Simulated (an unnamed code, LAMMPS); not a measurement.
# Site preference of F in place of O in glassy 68B2O3-32K2O (mol %) (83 atoms), part 2 of 3

Aim: make F in place of O at several sites of glassy 68B2O3-32K2O (mol %) (83 atoms), relax each, and compare their energies.

unnamed code; Kohn-Sham DFT, revPBE, PAW (set soft_2), plane waves.

The cell: 26 B, 12 K and 45 O. The quench rate of 100 K/ps far exceeds what a furnace or splat quench reaches. The network of bonds at the start is that of the classical potential that made the cell. Only the Γ point is sampled, in a cell whose shortest periodic width is 10 Å.

So far. Step 2 (Single point at the start): The r.m.s. force at the start is 0.93 eV/Å. Step 3 (Relaxation): The relaxation converged after 38 steps, 11.0 eV below its start, with a largest force component of 0.037 eV/Å.

### 4. Single point at the relaxed geometry

The electronic structure is read at the final geometry, in a run of its own.

Contents of input.yaml:

```yaml
crystal:
  lattice:
    - [10.41178, 0.0, 0.0]
    - [0.0, 10.41178, 0.0]
    - [0.0, 0.0, 10.41178]
  atoms:
    - { symbol: B, position: [0.62915, 0.03953, 0.41724] }
    - { symbol: B, position: [0.96465, 0.7123, 0.0309] }
    - { symbol: B, position: [0.65735, 0.29309, 0.18442] }
    - { symbol: B, position: [0.87012, 0.31495, 0.02227] }
    - { symbol: B, position: [0.28814, 0.69503, 0.04078] }
    - { symbol: B, position: [0.21865, 0.16164, 0.30235] }
    [... 71 atom lines left out ...]
    - { symbol: O, position: [0.61242, 0.72465, 0.41168] }
    - { symbol: O, position: [0.22859, 0.70336, 0.91032] }
    - { symbol: O, position: [0.94378, 0.60715, 0.95503] }
    - { symbol: O, position: [0.19313, 0.63363, 0.12817] }
    - { symbol: O, position: [0.50793, 0.20781, 0.89803] }
    - { symbol: O, position: [0.84232, 0.71676, 0.36838] }
kpoints:
  mp_grid: { grid: [1, 1, 1] }
hamiltonian:
  xc: revpbe
scf:
  occupations: { method: fixed }
output:
  forces: true
  stress: true
  populations: true
  dos:
    method: { smearing: { sigma: 0.1 } }
    de: 0.1
    projected: { site_lists: { B: [B], K: [K], O: [O] } }
  eigenvalues: true
  write_density: true
  write_potential: true
  volumetric_format: npy
  elf: true
```

Command:

```
dft run input.yaml --threads 4 --pin off --max-ram 8192MiB --backend cpu --events-out ev --progress --plain --runs-dir out
```

Numbers of over 12 decimals in the logs are rounded to 6 here.

The program printed:

```text
[...]
Crystal: 83 atoms, lattice volume = 1128.691 Å³
Basis set: ecut = 420 eV, 22119 PW (Γ), exchange–correlation on 144×144×144 points (8 copies of the dense FFT grid, shifted against one another)
Bands: 311, of which v1, the nominal top of the filled ones, is band 228 counted from 1 (227 counted from 0)
Symmetry: 1 space group operations
[...]
k-points: 1
[...]
SCF iter   1: F=—  HF=-48230.689897 eV  |F-HF|=—  |Δ(HF+E_count)|=         —  Δρ=4.17e-3  dr2=2.24e-1  ethr=1.77e-3  ⟨swp⟩=5.0  Hψ=1123  notcnv=0  defer=80
[...]
SCF iter  10: F=-48230.686769 eV  HF=-48230.686769 eV  |F-HF|=2.74e-8  |Δ(HF+E_count)|=   2.18e-7  Δρ=1.73e-6  dr2=3.24e-8  ethr=2.19e-11  ⟨swp⟩=26.0  Hψ=3203  notcnv=0
SCF 1 converged in 10 iterations: F = -48230.686769 eV  dr2 = 3.24e-8
[...]
WARN: The input density's exchange-correlation potential varies sharply where the density is thin. Do not read a vacuum level from v_tot or v_xc, or from such a field of the output density. On a cell that repeats whose density bears no net charge and no dipole along the vacuum's axis use v_es (v_loc + v_h of the components); [...]
SCF converged after 10 iterations
Free energy (F): -48230.686769 eV
[...]
Internal energy: -48230.686769 eV  (E = F + TS)
E sigma→0 (E₀):  -48230.686769 eV
Fermi energy:    3.317675 eV
[...]
--- Forces (eV/Å), atoms counted from 1 ---
  atom   1  B      0.00661158     0.00607644     0.00145925
  atom   2  B     -0.01895337    -0.00259168     0.00151160
  atom   3  B     -0.00372656    -0.00317854    -0.01897630
  atom   4  B     -0.01966763    -0.00460561    -0.00424338
  atom   5  B      0.00295864    -0.00333587    -0.00596940
  atom   6  B     -0.02204335     0.02173894     0.03139592
  atom   7  B     -0.02091251    -0.00838765    -0.01653854
  atom   8  B     -0.00098158    -0.01590669     0.00105408
  atom   9  B      0.01650773    -0.00987260     0.00099628
  atom  10  B      0.01334275    -0.00171796    -0.00373522
  atom  11  B     -0.03704017     0.01350151     0.00412559
  atom  12  B      0.01796080     0.00982416    -0.00177514
  atom  13  B     -0.01357971    -0.01782070     0.01014538
  atom  14  B     -0.01787861    -0.00622250    -0.01907346
[...]
atom  82  O      0.00527048    -0.00242173    -0.00109665
  atom  83  O     -0.00490677     0.00227625    -0.00215422
  max |Σ_I F_I| component: 4.37e-5 eV/Å
--- Stress (GPa, compression-positive) ---
        1.158886      -1.047563       0.408419
       -1.047550       0.169278      -0.376185
        0.408419      -0.376172      -0.648671
  P = ⅓ Tr σ = 0.2265 GPa (2.265 kbar)
--- Band table (eV) ---
[...]
--- Löwdin populations: 83 sites ---
  site symbol       q [e]
     0      B      2.4303
     1      B      2.3497
     2      B      2.4125
[...]
82      O      6.5132
  spilling = 0.007449 (of n_electrons = 456.000000)
```

Run time: 27 s. Hardware: 4 threads of Arm Neoverse N1, shared host; peak memory 1.3 GiB.

The program notes that the exchange-correlation potential is rough where the density is thin.

The run gave:

```yaml
free_energy: -48230.6868 eV
free_energy_per_atom: -581.0926 eV/atom
scf_cycles: 10
pressure: 0.2265 GPa
r_m_s_force_component: 0.00899 eV/Å
longest_force: 0.04409 eV/Å
fermi_energy: 3.318 eV
spacing_of_highest_filled_and_lowest_empty_level: 3.179 eV
spilling_of_the_projection: 0.007449
```

### 5. F on a site of O, site O60

The site has 3 bonded neighbours (KB2) at 1.83 Å on average, by cutoffs that count no bonds between two metal atoms or like ions. The change is made in the relaxed cell and the atoms are relaxed again, with spin allowed.

Contents of input.yaml:

```yaml
crystal:
  lattice:
    - [10.41178, 0.0, 0.0]
    - [0.0, 10.41178, 0.0]
    - [0.0, 0.0, 10.41178]
  atoms:
    [... atom lines 1 to 56 left out ...]
    - { symbol: O, position: [0.44908, 0.0692, 0.70668] }
    - { symbol: O, position: [0.41529, 0.016, 0.17554] }
    - { symbol: O, position: [0.11673, 0.21203, 0.21955] }
    - { symbol: F, position: [0.70108, 0.28284, 0.55548], spin: 0.6 }
    - { symbol: O, position: [0.38214, 0.00361, 0.93895] }
    - { symbol: O, position: [0.79341, 0.78237, 0.80346] }
    - { symbol: O, position: [0.52446, 0.43497, 0.93705] }
    [... atom lines 64 to 83 left out ...]
magnetization:
  spin_polarized: true
kpoints:
  mp_grid: { grid: [1, 1, 1] }
hamiltonian:
  xc: revpbe
scf:
  occupations: { method: fermi_dirac, width: 0.025 }
  lower_state_search: "off"
output:
  forces: true
  eigenvalues: true
relax:
  f_tol: 0.05
  max_steps: 90
```

The program printed:

```text
[...]
Crystal: 83 atoms, lattice volume = 1128.691 Å³
Basis set: ecut = 420 eV, 22119 PW (Γ), exchange–correlation on 144×144×144 points (8 copies of the dense FFT grid, shifted against one another)
Bands: 313, of which v1, the nominal top of the filled ones, is band 229 counted from 1 (228 counted from 0)
Symmetry: 1 space group operations
[...]
k-points: 1
[...]
Starting moments: Σ|m| = 2.4 μB on 4 of 83 sites
[...]
SCF iter   1: F=—  HF=-48502.796789 eV  |F-HF|=—  |Δ(HF+E_count)|=         —  Δρ=4.61e-2 (↑4.61e-2 ↓4.18e-2)  dr2=1.07e2  dr2_m=8.99e-1  M=0.021 μB ∫|m|=0.314 μB  β_m=0.30  ethr=3.10e-3  ⟨swp⟩=8.0  Hψ=2858  notcnv=0  defer=130
[...]
spin=Collinear: Kerker preconditioning applied to the charge; magnetization (m = ρ↑ − ρ↓) channel mixes plain (no charge-response kernel on spin).
SCF iter   2: F=—  HF=-48487.193111 eV  |F-HF|=—  |Δ(HF+E_count)|=    1.56e1  Δρ=2.89e-2 (↑2.89e-2 ↓2.68e-2)  dr2=5.67e1  dr2_m=4.74e-1  M=0.041 μB ∫|m|=0.270 μB  β_m=0.30  ethr=3.10e-3  ⟨swp⟩=2.0  Hψ=1164  notcnv=0  defer=158
SCF iter   3: F=—  HF=-48475.070987 eV  |F-HF|=—  |Δ(HF+E_count)|=    1.21e1  Δρ=1.49e-2 (↑1.49e-2 ↓1.48e-2)  dr2=2.27e1  dr2_m=2.46e-1  M=0.083 μB ∫|m|=0.271 μB  β_m=0.30  ethr=3.10e-3  ⟨swp⟩=3.0  Hψ=1194  notcnv=0  defer=160
[...]
SCF iter   8: F=—  HF=-48467.377103 eV  |F-HF|=—  |Δ(HF+E_count)|=   2.75e-1  Δρ=2.36e-3 (↑2.36e-3 ↓1.99e-3)  dr2=5.96e-1  dr2_m=1.28e-2  M=0.814 μB ∫|m|=0.844 μB  β_m=0.30  ethr=3.27e-4  ⟨swp⟩=5.0  Hψ=1091  notcnv=0  defer=160
[...]
spin-set hold released at iteration 8 (site moments contracting): the magnetisation degrees of freedom join the quasi-Newton model from the next iteration; the mixer history was flushed
SCF iter   9: F=—  HF=-48467.406777 eV  |F-HF|=—  |Δ(HF+E_count)|=   2.97e-2  Δρ=1.82e-3 (↑1.82e-3 ↓1.50e-3)  dr2=5.20e-1  dr2_m=8.56e-3  M=0.947 μB ∫|m|=0.969 μB  β_m=0.65  ethr=1.30e-4  ⟨swp⟩=3.5  Hψ=482  notcnv=0  defer=160
SCF iter  10: F=—  HF=-48467.407153 eV  |F-HF|=—  |Δ(HF+E_count)|=   3.75e-4  Δρ=8.77e-4 (↑8.77e-4 ↓8.74e-4)  dr2=3.86e-1  dr2_m=2.53e-4  M=1.000 μB ∫|m|=1.024 μB  β_m=0.75  ethr=1.14e-4  ⟨swp⟩=7.5  Hψ=1037  notcnv=0  defer=160
[...]
spin=Collinear: Resta preconditioning applied to the charge; magnetization (m = ρ↑ − ρ↓) channel mixes plain (no charge-response kernel on spin).
SCF iter  11: F=—  HF=-48467.271642 eV  |F-HF|=—  |Δ(HF+E_count)|=   1.36e-1  Δρ=9.10e-4 (↑9.10e-4 ↓8.89e-4)  dr2=5.23e-2  dr2_m=1.96e-3  M=1.000 μB ∫|m|=1.028 μB  β_m=0.87  ethr=8.46e-5  ⟨swp⟩=9.5  Hψ=994  notcnv=0  defer=157
SCF iter  12: F=—  HF=-48467.359785 eV  |F-HF|=—  |Δ(HF+E_count)|=   8.81e-2  Δρ=6.36e-4 (↑6.36e-4 ↓4.68e-4)  dr2=1.58e-2  dr2_m=5.28e-4  M=0.997 μB ∫|m|=1.010 μB  β_m=0.87  ethr=1.14e-5  ⟨swp⟩=7.5  Hψ=1140  notcnv=0  defer=157
[...]
SCF iter  16: F=-48467.359627 eV  HF=-48467.359678 eV  |F-HF|=5.03e-5  |Δ(HF+E_count)|=   6.77e-5  Δρ=3.31e-5 (↑3.03e-5 ↓3.31e-5)  dr2=4.06e-5  dr2_m=1.61e-6  M=0.996 μB ∫|m|=1.013 μB  β_m=0.74  ethr=1.37e-8  ⟨swp⟩=18.5  Hψ=4981  notcnv=0
SCF iter  17: F=-48467.359654 eV  HF=-48467.359660 eV  |F-HF|=6.43e-6  |Δ(HF+E_count)|=   1.74e-5  Δρ=1.18e-5 (↑1.18e-5 ↓9.58e-6)  dr2=5.09e-6  dr2_m=1.88e-7  M=0.994 μB ∫|m|=1.012 μB  ethr=8.88e-9  ⟨swp⟩=6.0  Hψ=2268  notcnv=0
SCF 1 converged in 17 iterations: F = -48467.359654 eV  dr2 = 5.09e-6
[...]
relax step   1: F+E_penalty+E_count = -48467.35965375 eV  Δ(F+E_penalty+E_count) = +0.000e0 eV  max|allowed force component| = 6.542e0 eV/Å  Δτ_max = 0.0000 Å  (17 SCF iters, dr2 threshold 6.25e-5 eV, accepted)
[... from here on, the SCF cycles and remarks between the steps are left out ...]
relax step   2: F+E_penalty+E_count = -48468.29650287 eV  Δ(F+E_penalty+E_count) = -9.368e-1 eV  max|allowed force component| = 3.626e0 eV/Å  Δτ_max = 0.1950 Å  (7 SCF iters, dr2 threshold 1.00e-4 eV, accepted)
relax step   3: F+E_penalty+E_count = -48468.83272032 eV  Δ(F+E_penalty+E_count) = -5.362e-1 eV  max|allowed force component| = 9.104e-1 eV/Å  Δτ_max = 0.1944 Å  (8 SCF iters, dr2 threshold 1.00e-4 eV, accepted)
relax step   4: F+E_penalty+E_count = -48468.90399762 eV  Δ(F+E_penalty+E_count) = -7.128e-2 eV  max|allowed force component| = 1.222e0 eV/Å  Δτ_max = 0.1570 Å  (6 SCF iters, dr2 threshold 5.22e-5 eV, accepted)
relax step   5: F+E_penalty+E_count = -48468.98050056 eV  Δ(F+E_penalty+E_count) = -7.650e-2 eV  max|allowed force component| = 9.346e-1 eV/Å  Δτ_max = 0.1532 Å  (7 SCF iters, dr2 threshold 9.41e-5 eV, accepted)
relax step   6: F+E_penalty+E_count = -48469.08130060 eV  Δ(F+E_penalty+E_count) = -1.008e-1 eV  max|allowed force component| = 6.763e-1 eV/Å  Δτ_max = 0.1136 Å  (6 SCF iters, dr2 threshold 1.00e-4 eV, accepted)
relax step   7: F+E_penalty+E_count = -48469.19803707 eV  Δ(F+E_penalty+E_count) = -1.167e-1 eV  max|allowed force component| = 7.366e-1 eV/Å  Δτ_max = 0.1436 Å  (7 SCF iters, dr2 threshold 1.00e-4 eV, accepted)
[...]
relax step  25: F+E_penalty+E_count = -48470.58829928 eV  Δ(F+E_penalty+E_count) = -3.710e-2 eV  max|allowed force component| = 5.123e-1 eV/Å  Δτ_max = 0.1956 Å  (6 SCF iters, dr2 threshold 1.00e-4 eV, accepted)
relax step  26: F+E_penalty+E_count = -48470.62606809 eV  Δ(F+E_penalty+E_count) = -3.777e-2 eV  max|allowed force component| = 2.793e-1 eV/Å  Δτ_max = 0.2000 Å  (7 SCF iters, dr2 threshold 1.00e-4 eV, accepted)
relax step  27: F+E_penalty+E_count = -48470.67127727 eV  Δ(F+E_penalty+E_count) = -4.521e-2 eV  max|allowed force component| = 2.009e-1 eV/Å  Δτ_max = 0.1030 Å  (7 SCF iters, dr2 threshold 2.32e-5 eV, accepted)
relax step  28: F+E_penalty+E_count = -48470.54772284 eV  Δ(F+E_penalty+E_count) = +1.236e-1 eV  max|allowed force component| = 7.069e-1 eV/Å  Δτ_max = 0.2000 Å  (8 SCF iters, dr2 threshold 1.20e-5 eV, rejected (line search))
relax step  29: F+E_penalty+E_count = -48470.69391678 eV  Δ(F+E_penalty+E_count) = -2.264e-2 eV  max|allowed force component| = 1.214e-1 eV/Å  Δτ_max = 0.1000 Å  (10 SCF iters, accepted)
relax step  30: F+E_penalty+E_count = -48470.70296996 eV  Δ(F+E_penalty+E_count) = -9.053e-3 eV  max|allowed force component| = 7.169e-2 eV/Å  Δτ_max = 0.0412 Å  (7 SCF iters, dr2 threshold 5.38e-6 eV, accepted)
relax step  31: F+E_penalty+E_count = -48470.71045521 eV  Δ(F+E_penalty+E_count) = -7.485e-3 eV  max|allowed force component| = 7.429e-2 eV/Å  Δτ_max = 0.1500 Å  (10 SCF iters, accepted)
relax step  32: F+E_penalty+E_count = -48470.71837077 eV  Δ(F+E_penalty+E_count) = -7.916e-3 eV  max|allowed force component| = 1.085e-1 eV/Å  Δτ_max = 0.1511 Å  (10 SCF iters, accepted)
relax step  33: F+E_penalty+E_count = -48470.73539507 eV  Δ(F+E_penalty+E_count) = -1.702e-2 eV  max|allowed force component| = 1.342e-1 eV/Å  Δτ_max = 0.1976 Å  (7 SCF iters, dr2 threshold 1.18e-5 eV, accepted)
relax step  34: F+E_penalty+E_count = -48470.75708195 eV  Δ(F+E_penalty+E_count) = -2.169e-2 eV  max|allowed force component| = 1.393e-1 eV/Å  Δτ_max = 0.1944 Å  (7 SCF iters, dr2 threshold 1.80e-5 eV, accepted)
relax step  35: F+E_penalty+E_count = -48470.77285866 eV  Δ(F+E_penalty+E_count) = -1.578e-2 eV  max|allowed force component| = 1.269e-1 eV/Å  Δτ_max = 0.1920 Å  (7 SCF iters, dr2 threshold 1.94e-5 eV, accepted)
relax step  36: F+E_penalty+E_count = -48470.78249271 eV  Δ(F+E_penalty+E_count) = -9.634e-3 eV  max|allowed force component| = 1.025e-1 eV/Å  Δτ_max = 0.0501 Å  (6 SCF iters, dr2 threshold 1.34e-5 eV, accepted)
relax step  37: F+E_penalty+E_count = -48470.75901429 eV  Δ(F+E_penalty+E_count) = +2.348e-2 eV  max|allowed force component| = 2.131e-1 eV/Å  Δτ_max = 0.2000 Å  (8 SCF iters, dr2 threshold 6.86e-6 eV, rejected (line search))
relax step  38: F+E_penalty+E_count = -48470.80105723 eV  Δ(F+E_penalty+E_count) = -1.856e-2 eV  max|allowed force component| = 7.915e-2 eV/Å  Δτ_max = 0.0975 Å  (10 SCF iters, accepted)
relax step  39: F+E_penalty+E_count = -48470.80379394 eV  Δ(F+E_penalty+E_count) = -2.737e-3 eV  max|allowed force component| = 7.306e-2 eV/Å  Δτ_max = 0.0436 Å  (7 SCF iters, dr2 threshold 3.73e-6 eV, accepted)
relax step  40: F+E_penalty+E_count = -48470.80738339 eV  Δ(F+E_penalty+E_count) = -3.589e-3 eV  max|allowed force component| = 6.313e-2 eV/Å  Δτ_max = 0.0182 Å  (6 SCF iters, dr2 threshold 3.18e-6 eV, accepted)
relax step  41: F+E_penalty+E_count = -48470.78242341 eV  Δ(F+E_penalty+E_count) = +2.496e-2 eV  max|allowed force component| = 1.636e-1 eV/Å  Δτ_max = 0.1393 Å  (8 SCF iters, dr2 threshold 2.98e-6 eV, rejected (line search))
relax step  42: F+E_penalty+E_count = -48470.80997791 eV  Δ(F+E_penalty+E_count) = -2.595e-3 eV  max|allowed force component| = 1.182e-1 eV/Å  Δτ_max = 0.0238 Å  (10 SCF iters, accepted)
relax step  43: F+E_penalty+E_count = -48470.80358781 eV  Δ(F+E_penalty+E_count) = +6.390e-3 eV  max|allowed force component| = 1.406e-1 eV/Å  Δτ_max = 0.0566 Å  (6 SCF iters, dr2 threshold 1.04e-5 eV, rejected (line search))
relax step  44: F+E_penalty+E_count = -48470.81078419 eV  Δ(F+E_penalty+E_count) = -8.063e-4 eV  max|allowed force component| = 1.014e-1 eV/Å  Δτ_max = 0.0225 Å  (9 SCF iters, accepted)
relax step  45: F+E_penalty+E_count = -48470.80846552 eV  Δ(F+E_penalty+E_count) = +2.319e-3 eV  max|allowed force component| = 1.049e-1 eV/Å  Δτ_max = 0.0323 Å  (6 SCF iters, dr2 threshold 7.57e-6 eV, rejected (line search))
relax step  46: F+E_penalty+E_count = -48470.81231477 eV  Δ(F+E_penalty+E_count) = -1.531e-3 eV  max|allowed force component| = 2.772e-2 eV/Å  Δτ_max = 0.0153 Å  (8 SCF iters, accepted)
SCF converged after 8 iterations
Magnetization: 1.0000 μB (229.0000 up, 228.0000 down)
Absolute magnetization: 1.0099 μB (∫|ρ↑−ρ↓|, with the PAW one-centre terms)
[...]
Per-site moments (μB) at R_I (Å): [(1.777467875604609e-5, 0.556736), (4.405823179093735e-5, 0.564198), (1.900351093298516e-5, 0.562977), (3.211178264288625e-5, 0.602479), (3.562790596994298e-5, 0.601232), [...]
Free energy (F): -48470.812315 eV
[...]
Internal energy: -48470.812308 eV  (E = F + TS)
E sigma→0 (E₀):  -48470.812311 eV
Entropy (-TS):   -0.000007 eV (-0.000 meV/atom)
Fermi energy:    5.948052 eV
[...]
Σ components = -48470.812315   (vs F -48470.812315, Δ=0.00e0)
--- Forces (eV/Å), atoms counted from 1 ---
  atom   1  B      0.01841047     0.01551747     0.01044338
  atom   2  B      0.01248491    -0.00176586     0.00083152
  atom   3  B     -0.00321350    -0.00229958    -0.00151479
  atom   4  B     -0.00251793    -0.00227777    -0.00375367
[...]
atom  83  O      0.00626342     0.00124423    -0.00006672
  max |Σ_I F_I| component: 9.25e-5 eV/Å
--- Band table (eV) ---
[...]
--- Relaxed structure (46 steps of the walk, 40 accepted, 0 SCFs on fresh bases) ---
  F+E_penalty+E_count = -48470.81231477 eV   max|allowed force component| = 2.772e-2 eV/Å
  atoms:
    - { symbol: B, position: [0.567137, -0.00726703, 0.441525] }
    - { symbol: B, position: [0.948969, 0.715701, 0.043018] }
    - { symbol: B, position: [0.677353, 0.292958, 0.216491] }
    - { symbol: B, position: [0.870816, 0.305799, 0.032590] }
[...]
- { symbol: O, position: [0.843683, 0.719505, 0.384391] }
```

Wall time 30 min (4 threads); peak memory 2.3 GiB.

The relaxation converged after 46 steps, 3.45 eV below its start, with a largest force component of 0.028 eV/Å.

Local excerpt of 14 atoms (numbers count through the whole input) about the F atom, after relaxation; x, y, z are measured from there.

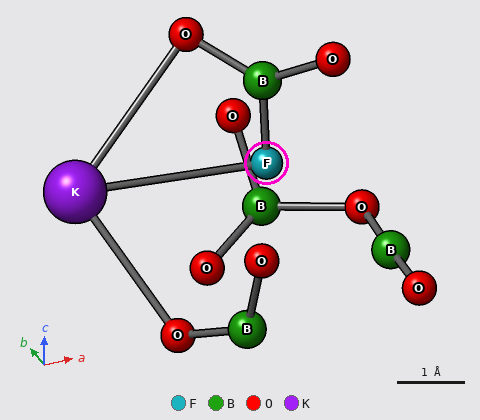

The atoms of the table, within 3.2 Å (arrows a, b, c point along x, y, z); some may hide others; the central atom is ringed.

| atom | x | y | z | distance (Å) |
| --- | --- | --- | --- | --- |
| F60 | 0.00 | 0.00 | 0.00 | 0.00 |
| B14 | -0.03 | 0.14 | 1.35 | 1.36 |
| O40 | 0.71 | -0.76 | 2.03 | 2.28 |
| O74 | -0.85 | 1.14 | 1.79 | 2.29 |
| B16 | 1.98 | -0.21 | -1.79 | 2.68 |
| O65 | -0.28 | 1.44 | -2.49 | 2.90 |
| O55 | 2.08 | 1.07 | -1.74 | 2.92 |
| K31 | -2.95 | 0.43 | -0.11 | 2.98 |
| O75 | 1.90 | -1.46 | -1.78 | 2.99 |
| O44 | 0.75 | 2.88 | -0.83 | 3.09 |
| O50 | -2.08 | -1.50 | -1.76 | 3.10 |
| B20 | 0.93 | 2.17 | -2.06 | 3.14 |
| B1 | -1.42 | -2.55 | -1.24 | 3.17 |
| O45 | -1.37 | -2.90 | 0.11 | 3.21 |

The largest move is 1.86 Å, by K36.

(Continued in part 3 of 3.)

[Logs are printed without paths, hosts, clocks, repeated set-up lines and the standing remarks that a program may print on its own settings, such as how far it seeks lower states.]

[Hosts, paths, dates, database ids (printed as entryN), source tags and the programs' standing remarks are cut or masked in the printed files.]
